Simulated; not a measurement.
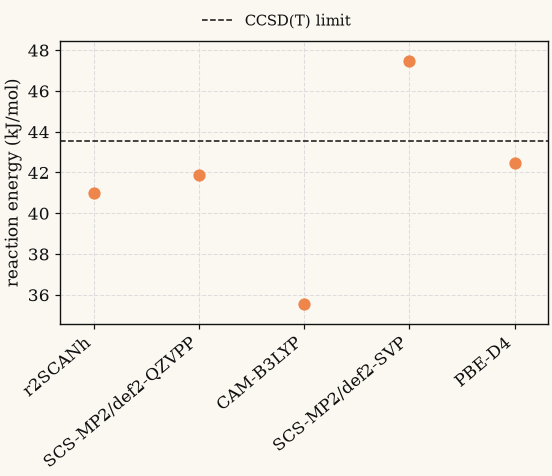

Electronic reaction energy of SiHSeCl₃ (Cl[Si](Cl)(Cl)[SeH]) + PH₃ (P) → PH₃Se (P[SeH]) + SiHCl₃ (Cl[SiH](Cl)Cl) (SMILES in brackets) at several levels (functionals in def2-TZVPP unless a basis is named), isolated molecules at PBE0-D4 triple-zeta geometries, minima by their frequencies, no zero-point or thermal terms. The line is frozen-core CCSD(T) at the basis limit (MP2 extrapolated from triple and quadruple zeta, plus CCSD(T) less MP2 in a smaller set). No dispersion term is added to r2SCANh and CAM-B3LYP. The distance of SCS-MP2/def2-QZVPP and SCS-MP2/def2-SVP to the limit includes basis error.

> Which level comes closest to the line (CCSD(T) limit), and which misses most?

Closest PBE-D4 (42.4 kJ/mol), against 43.6 kJ/mol; farthest CAM-B3LYP (35.5 kJ/mol).

> What range do the values span, the line included?

From 35.5 kJ/mol (CAM-B3LYP) to 47.5 kJ/mol (SCS-MP2/def2-SVP).

Known limits of this run: no scalar relativity up to krypton; outer-core shells are correlated without core-valence functions, which makes the correlated values less sure.
